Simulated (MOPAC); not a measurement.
**Si2N2H6SF2 (SMILES N[SiH](F)S[SiH](N)F) at PM6-D3H4X**

What is the adiabatic ionisation energy of Si2N2H6SF2 at PM6-D3H4X? 

The results are computed with MOPAC 23.2.5.

7 further runs of the same task are left out: 1 that didn't finish, 6 set aside as unsound or not needed.

## 1. Starting point

Si2N2H6SF2: 13 atoms, total charge 0, spin state singlet. As SMILES, `N[SiH](F)S[SiH](N)F`. All atoms were displaced at random from a relaxed shape. The run starts from this shape.

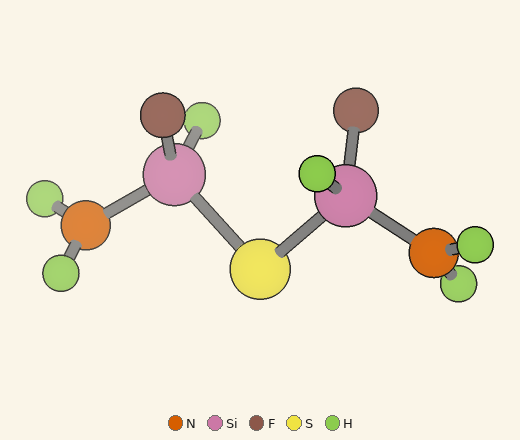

The structure, seen from a chosen angle (nitrogen orange, silicon pink, fluorine brown, sulfur yellow, hydrogen green).

## 2. A geometry optimisation at PM6-D3H4X

job.mop

```
PM6-D3H4X CYCLES=300 EF MULLIK DISP BONDS GNORM=0.01 AUX(PRECISION=9) THREADS=1
F2H6N2SSi2

N -0.847509 1 -2.958183 1 -0.163043 1
Si -0.928274 1 -1.350851 1 0.329048 1
F -0.411106 1 -1.092326 1 1.797520 1
S 0.405351 1 -0.284740 1 -0.964166 1
Si 0.696209 1 1.481363 1 0.186544 1
N 1.292403 1 2.651601 1 -0.894455 1
F -0.690653 1 1.841193 1 0.823054 1
H -1.599886 1 -3.605307 1 0.017474 1
H 0.003556 1 -3.426607 1 -0.388031 1
H -2.321682 1 -0.898697 1 0.306983 1
H 1.648454 1 1.356663 1 1.316749 1
H 0.896925 1 2.792311 1 -1.820830 1
H 1.836102 1 3.435208 1 -0.564688 1
```

The run is started by

```sh
$ mopac job.mop
```

job.out:

```text
MOPAC v23.2.5
PM6-D3H4X CALCULATION RESULTS
[...]
 *  GNORM      - EXIT WHEN GRADIENT NORM DROPS BELOW 0.010
[...]
           Empirical Formula: H6 N2 Si2 F2 S  =    13 atoms
      MOLECULAR POINT GROUP   :   C2
[...]
 CYCLE:     1 TIME:   0.016 TIME LEFT:  2.00D  GRAD.:    53.204 HEAT: -250.7655
[...]
 CYCLE:   233 TIME:   0.008 TIME LEFT:  2.00D  GRAD.:     0.032 HEAT: -258.1840
[...]
     SCF FIELD WAS ACHIEVED
[...]
                              SUM =       -258.18402 KCAL/MOL = FINAL HEAT OF FORMATION
          TOTAL ENERGY            =      -1710.91779 EV
          ELECTRONIC ENERGY       =      -5419.85039 EV
          CORE-CORE REPULSION     =       3708.93260 EV
          COSMO AREA              =        164.68 SQUARE ANGSTROMS
          COSMO VOLUME            =        170.25 CUBIC ANGSTROMS
          GRADIENT NORM           =          0.03178          =       0.00882 PER ATOM
          IONIZATION POTENTIAL    =          9.377912 EV
          HOMO LUMO ENERGIES (EV) =         -9.378 -0.147
          NO. OF FILLED LEVELS    =         22
          MOLECULAR WEIGHT        =        160.2886         POINT GROUP:  C2
[...]
                             CARTESIAN COORDINATES
   1    N       -0.478648538    -1.959969413     1.381862954
   2   Si       -1.110752697    -1.372181750    -0.080208362
   3    F       -2.334969674    -0.416836196     0.198728416
   4    S        0.246643030    -0.365497757    -1.290923478
   5   Si        1.154594254     1.245825072    -0.341458264
   6    N        0.088489400     2.415282564     0.273924068
   7    F        2.080770715     0.690664799     0.808844619
   8    H       -0.964321584    -1.947804924     2.280857702
   9    H        0.497244637    -2.268541963     1.466529632
  10    H       -1.643691769    -2.444851344    -0.882559212
  11    H        2.056353893     1.823451812    -1.306710764
  12    H       -0.813733805     2.616747987    -0.173441559
  13    H        0.203463891     2.908177074     1.161703397
[...]
              NET ATOMIC CHARGES AND DIPOLE CONTRIBUTIONS
  ATOM NO.   TYPE          CHARGE      No. of ELECS.   s-Pop       p-Pop       d-Pop
    1          N          -0.563472        5.5635     1.47665     4.08682
    2         Si           0.517782        3.4822     1.02604     1.21801     1.23816
    3          F          -0.303810        7.3038     1.92925     5.37456
    4          S          -0.407140        6.4071     1.86500     4.47636     0.06578
    5         Si           0.517915        3.4821     1.02610     1.21811     1.23787
    6          N          -0.563590        5.5636     1.47669     4.08690
    7          F          -0.303778        7.3038     1.92925     5.37453
    8          H           0.251172        0.7488     0.74883
    9          H           0.260626        0.7394     0.73937
   10          H           0.041229        0.9588     0.95877
   11          H           0.041250        0.9588     0.95875
   12          H           0.260661        0.7393     0.73934
[...]
 DIPOLE           X         Y         Z       TOTAL
 POINT-CHG.    -0.178     0.240     0.862     0.912
 HYBRID        -0.307     0.413     1.474     1.561
 SUM           -0.485     0.653     2.336     2.474
[...]
 * JOB ENDED NORMALLY *
[...]
```

Run time: 1.4 s. Hardware: 1 thread of Arm Neoverse V2, shared host.

Steps, from the record of the run:

```
step  energy from the first frame kept (eV)  largest force (eV/Å)
   0                                 0.0000                1.1790
  10                                -0.1249                0.1404
  20                                -0.1498                0.0829
  30                                -0.1550                0.0204
  40                                -0.1566                0.0413
  50                                -0.1643                0.1006
  60                                -0.1702                0.0617
  70                                -0.1760                0.0854
  80                                -0.1952                0.2307
  90                                -0.2262                0.2160
 100                                -0.2448                0.0561
 110                                -0.2495                0.0620
 120                                -0.2525                0.0926
 130                                -0.2628                0.1079
 140                                -0.2732                0.2184
 150                                -0.2863                0.0733
 160                                -0.3040                0.0957
 170                                -0.3153                0.0717
 180                                -0.3175                0.0293
 190                                -0.3208                0.0257
 200                                -0.3215                0.0110
 210                                -0.3217                0.0046
 220                                -0.3217                0.0057
 230                                -0.3217                0.0042
 232                                -0.3217                0.0008
```

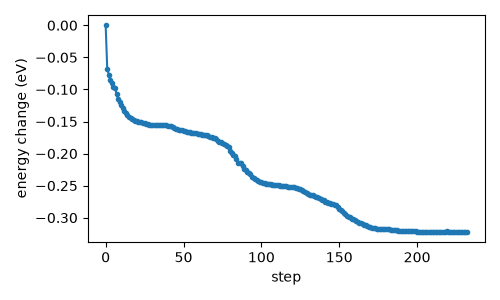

Energy along the run.

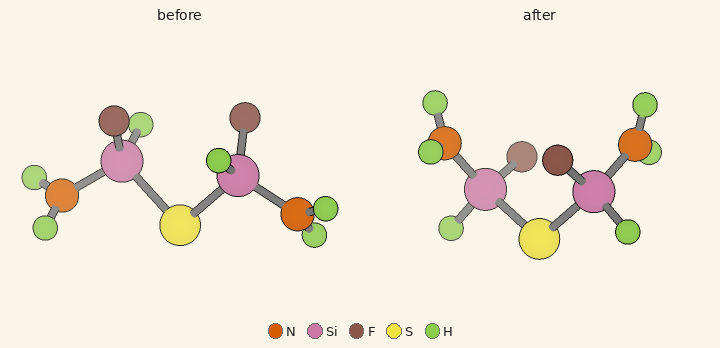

Before and after, at one scale.

After the run. Bond lengths: N1–Si2 1.698 Å, Si2–F3 1.578 Å, Si2–S4 2.079 Å, S4–Si5 2.079 Å, Si5–N6 1.698 Å, Si5–F7 1.578 Å, N1–H8 1.022 Å, N1–H9 1.027 Å, Si2–H10 1.442 Å, Si5–H11 1.442 Å, N6–H12 1.027 Å, N6–H13 1.022 Å. Some angles: N1–Si2–F3 110.3°, N1–Si2–S4 115.2°, F3–Si2–S4 108.4°, Si2–S4–Si5 113.2°, S4–Si5–N6 115.2°, S4–Si5–F7 108.5°, N6–Si5–F7 110.3°, N1–Si2–H10 111.1°, F3–Si2–H10 105.2°, S4–Si2–H10 106.1°.

## 3. The doublet cation: a geometry optimisation at PM6-D3H4X

job.mop

```
CYCLES=300 DISP CHARGE=1 GNORM=0.05 UHF PM6-D3H4X AUX(PRECISION=9) THREADS=1
F2H6N2SSi2, PM6-D3H4X

N     -0.478649 +1    -1.959969 +1     1.381863 +1
Si    -1.110753 +1    -1.372182 +1    -0.080208 +1
F     -2.334970 +1    -0.416836 +1     0.198728 +1
S      0.246643 +1    -0.365498 +1    -1.290923 +1
Si     1.154594 +1     1.245825 +1    -0.341458 +1
N      0.088489 +1     2.415283 +1     0.273924 +1
F      2.080771 +1     0.690665 +1     0.808845 +1
H     -0.964322 +1    -1.947805 +1     2.280858 +1
H      0.497245 +1    -2.268542 +1     1.466530 +1
H     -1.643692 +1    -2.444851 +1    -0.882559 +1
H      2.056354 +1     1.823452 +1    -1.306711 +1
H     -0.813734 +1     2.616748 +1    -0.173442 +1
H      0.203464 +1     2.908177 +1     1.161703 +1
```

The run is started by

```sh
$ mopac job.mop
```

job.out (excerpt; [...] marks lines left out):

```text
MOPAC v23.2.5
PM6-D3H4X CALCULATION RESULTS
[...]
 *  GNORM      - EXIT WHEN GRADIENT NORM DROPS BELOW 0.050
[...]
           Empirical Formula: H6 N2 Si2 F2 S  =    13 atoms
      MOLECULAR POINT GROUP   :   C2
[...]
 CYCLE:     1 TIME:   0.078 TIME LEFT:  2.00D  GRAD.:   106.477 HEAT: -53.07984
[...]
 CYCLE:   150 TIME:   0.008 TIME LEFT:  2.00D  GRAD.:     0.080 HEAT: -67.73574
[...]
     SCF FIELD WAS ACHIEVED
[...]
                              SUM =        -67.73574 KCAL/MOL = FINAL HEAT OF FORMATION
          TOTAL ENERGY            =      -1702.65357 EV
          ELECTRONIC ENERGY       =      -5427.59064 EV
          CORE-CORE REPULSION     =       3724.93706 EV
          COSMO AREA              =        166.43 SQUARE ANGSTROMS
          COSMO VOLUME            =        172.16 CUBIC ANGSTROMS
          GRADIENT NORM           =          0.08043          =       0.02231 PER ATOM
          IONIZATION POTENTIAL    =         14.207376 EV
          ALPHA SOMO LUMO (EV)    =        -14.326 -5.028
          BETA  SOMO LUMO (EV)    =        -14.207 -7.385
          NO. OF ALPHA ELECTRONS  =         22
          NO. OF BETA  ELECTRONS  =         21
          MOLECULAR WEIGHT        =        160.2886         POINT GROUP:  C2
[...]
                             CARTESIAN COORDINATES
[...]
              NET ATOMIC CHARGES AND DIPOLE CONTRIBUTIONS
  ATOM NO.   TYPE          CHARGE      No. of ELECS.   s-Pop       p-Pop       d-Pop
    1          N          -0.563993        5.5640     1.48357     4.08042
    2         Si           0.737193        3.2628     0.99915     1.14129     1.12237
    3          F          -0.297201        7.2972     1.92800     5.36920
    4          S           0.077467        5.9225     1.86608     3.96095     0.09550
    5         Si           0.737362        3.2626     0.99914     1.14119     1.12231
    6          N          -0.563936        5.5639     1.48363     4.08031
    7          F          -0.296906        7.2969     1.92798     5.36893
    8          H           0.276856        0.7231     0.72314
    9          H           0.284692        0.7153     0.71531
   10          H           0.023461        0.9765     0.97654
   11          H           0.023451        0.9765     0.97655
   12          H           0.284662        0.7153     0.71534
[...]
                    (S**2)  =    0.763483
[...]
 * JOB ENDED NORMALLY *
[...]
```

It took 1.4 s on 1 thread of Arm Neoverse V2, shared host.

Step by step:

```
step  energy from the first frame kept (eV)  largest force (eV/Å)
   0                                 0.0000                2.8372
   6                                -0.3273                0.4465
  12                                -0.3567                0.1896
  18                                -0.4233                0.3184
  24                                -0.5098                0.3275
  30                                -0.5580                0.1028
  36                                -0.5699                0.0641
  42                                -0.5752                0.0701
  48                                -0.5872                0.0765
  54                                -0.6063                0.1200
  60                                -0.6191                0.1230
  66                                -0.6257                0.0567
  72                                -0.6292                0.0407
  78                                -0.6316                0.0504
  84                                -0.6344                0.0791
  90                                -0.6354                0.0182
  96                                -0.6355                0.0099
 102                                -0.6355                0.0030
 108                                -0.6355                0.0041
 114                                -0.6355                0.0023
 120                                -0.6353                0.0206
 126                                -0.6355                0.0119
 132                                -0.6352                0.0624
 138                                -0.6355                0.0081
 144                                -0.6354                0.0298
 149                                -0.6355                0.0018
```

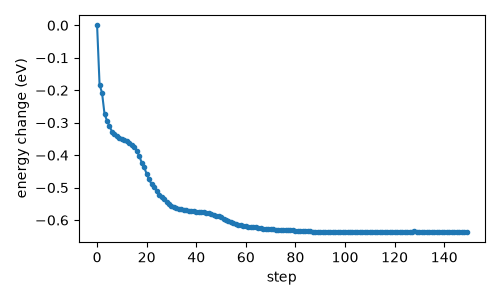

Energy along the run.

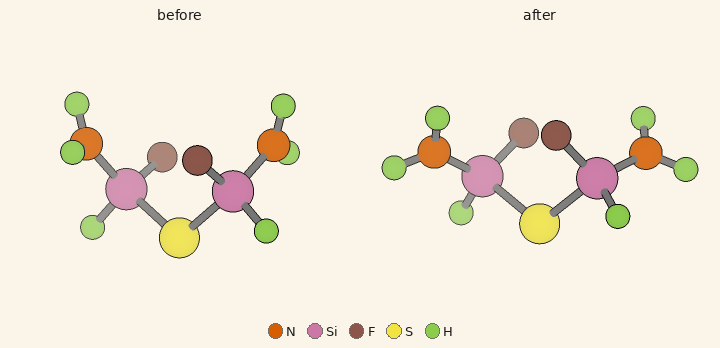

Before and after, at one scale.

After the run. Bond lengths: N1–Si2 1.686 Å, Si2–F3 1.567 Å, Si2–S4 2.162 Å, S4–Si5 2.162 Å, Si5–N6 1.686 Å, Si5–F7 1.567 Å, N1–H8 1.030 Å, N1–H9 1.039 Å, Si2–H10 1.435 Å, Si5–H11 1.435 Å, N6–H12 1.039 Å, N6–H13 1.030 Å. Some angles: N1–Si2–F3 117.4°, N1–Si2–S4 105.4°, F3–Si2–S4 99.8°, Si2–S4–Si5 117.6°, S4–Si5–N6 105.2°, S4–Si5–F7 99.9°, N6–Si5–F7 117.5°, N1–Si2–H10 114.7°, F3–Si2–H10 110.5°, S4–Si2–H10 107.2°.

## 4. Results

Level: PM6-D3H4X.

| quantity | value |
| --- | --- |
| run 1, PM6-D3H4X: total energy at the end | -62.87507 Eh |
| run 1, PM6-D3H4X: dipole moment | 2.47 D |
| run 1, PM6-D3H4X: HOMO energy | -9.38 eV |
| run 1, PM6-D3H4X: LUMO energy | -0.15 eV |
| run 1, PM6-D3H4X: HOMO–LUMO gap | 9.23 eV |
| run 1, PM6-D3H4X: dispersion energy | -6.51 kJ/mol |
| run 1, PM6-D3H4X: heat of formation | -258.2 kcal/mol |
| doublet cation: total energy at the end | -62.57136 Eh |
| doublet cation: HOMO energy (over α and β) | -14.21 eV |
| doublet cation: LUMO energy (over α and β) | -7.38 eV |
| doublet cation: dispersion energy | -6.73 kJ/mol |
| doublet cation: heat of formation | -67.7 kcal/mol |
| doublet cation: ⟨S²⟩ | 0.763 |
| adiabatic ionisation energy (to the doublet cation, no zero-point term) | 8.259 eV |

What this shows: The adiabatic ionisation energy (to the doublet cation, no zero-point term) is 8.26 eV (190 kcal/mol). The optimisation (run 1, PM6-D3H4X) took 232 steps and changed the energy by -0.322 eV. Mulliken charges (run 1, PM6-D3H4X) run from -0.85 on S4 to +0.96 on Si5. The optimisation (doublet cation) took 149 steps and changed the energy by -0.636 eV.
